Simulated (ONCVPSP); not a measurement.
# Run report: As, pseudopotential generation

System: arsenic (As, Z = 33), core [Ne], reference valence 3s2 3p6 3d10 4s2 4p3, valence charge 23.
Method: ONCV potential, PBE, scalar-relativistic, made with ONCVPSP 4.0.1.

**Input**
```
# ATOM AND REFERENCE CONFIGURATION
# atsym  z   nc   nv     iexc    psfile
  As 33.00    3    5        4      upf
#
#   n    l    f
    1    0    2.00
    2    0    2.00
    2    1    6.00
    3    0    2.00
    3    1    6.00
    3    2   10.00
    4    0    2.00
    4    1    3.00
#
# PSEUDOPOTENTIAL AND OPTIMIZATION
# lmax
    2
#
#   l,   rc,      ep,       ncon, nbas, qcut
    0    0.40    0.00    3    7   35.80
    1    1.15    0.00    3    6   10.90
    2    1.25    0.00    4    8   14.40
#
# LOCAL POTENTIAL
# lloc, lpopt,  rc(5),   dvloc0
    4    5    0.30    0.00
#
# VANDERBILT-KLEINMAN-BYLANDER PROJECTORs
# l, nproj, debl
    0    2    1.10
    1    2    1.20
    2    3    3.30
#
# MODEL CORE CHARGE
# icmod, fcfact, rcfact
    3    5.00    1.65
#
# LOG DERIVATIVE ANALYSIS
# epsh1, epsh2, depsh
   -8.00    5.00    0.04
#
# OUTPUT GRID
# rlmax, drl
    6.00    0.01
#
# TEST CONFIGURATIONS
# ncnf
    4
# nvcnf
#   n    l    f
    5
    3    0    2.00
    3    1    6.00
    3    2   10.00
    4    0    2.00
    4    1    2.00
#
    5
    3    0    2.00
    3    1    6.00
    3    2   10.00
    4    0    2.00
    4    1    1.00
#
    5
    3    0    2.00
    3    1    6.00
    3    2   10.00
    4    0    2.00
    4    1    0.00
#
    5
    3    0    2.00
    3    1    6.00
    3    2    9.00
    4    0    2.00
    4    1    3.00
#
```

Hardware: 1 CPU thread, shared host.

Launched with:
```bash
oncvpsp.x < As.dat > As.out
```

**Log (extracts)**
```
ONCVPSP  (Optimized Norm-Conservinng Vanderbilt PSeudopotential)
scalar-relativistic version 4.0.1

#   n    l    f        energy (Ha)
    1    0    2.00    -4.3068475E+02
    2    0    2.00    -5.4637418E+01
    2    1    6.00    -4.7908348E+01
    3    0    2.00    -6.9936029E+00
    3    1    6.00    -4.9125576E+00
    3    2   10.00    -1.4936966E+00
    4    0    2.00    -5.3265325E-01
    4    1    3.00    -1.9091332E-01

Reference configufation results
  iterations    23
  all-electron total energy (Ha)   -2.26080651D+03

Begin loop to  construct optimized pseudo wave functions
and semi-local pseudopoentials for all angular momenta

Calculating optimized projector #   1

 for l=   0

    Fraction of norm inside rc  0.154689
    Optimizing pswf for qcut=  35.80 a_B^-1,  ecut= 640.86 Ha
    Residual kinetic energy error=  2.47D-04 Ha
 ERROR pspot:  first pseudo wave function has node,          program will stop
 ERROR pspot: try changing psp parameters for this l
```

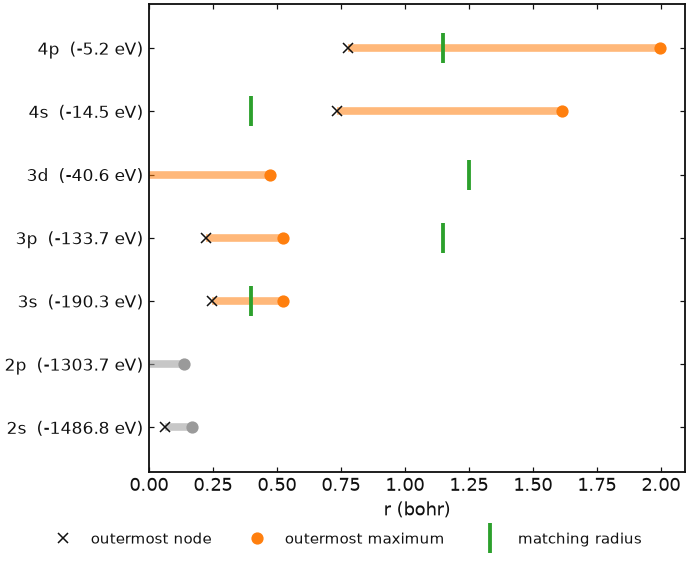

**Figure 1.** Outer shells of the all-electron reference atom: each bar runs from the outermost node (or the nucleus) to the outermost maximum of u(r); the tick is the radius chosen for the pseudo-wave. Shells without a tick have no pseudo-wave of their own. Levels, nodes and maxima are from ld1.x, scalar-relativistic.

- Radii against the shells: 3s: 0.40 bohr, between node and maximum; 3p: 1.15 bohr, outside the maximum; 3d: 1.25 bohr, outside the maximum; 4s: 0.40 bohr, inside the outermost node; 4p: 1.15 bohr, between node and maximum.

**Outcome**

| quantity | value |
| --- | --- |
| outcome | ended with an error |

**What went wrong**

The generator stopped with the message “ERROR pspot: first pseudo wave function has node, program will stop”. In words: the optimised pseudo-wave of the first projector has a node, so the radial equation cannot be inverted for a potential. It was at work on the s channel when it stopped.

Run time: the ONCVPSP run behind this lasted 0.19 s of wall time on one thread (processor not recorded).
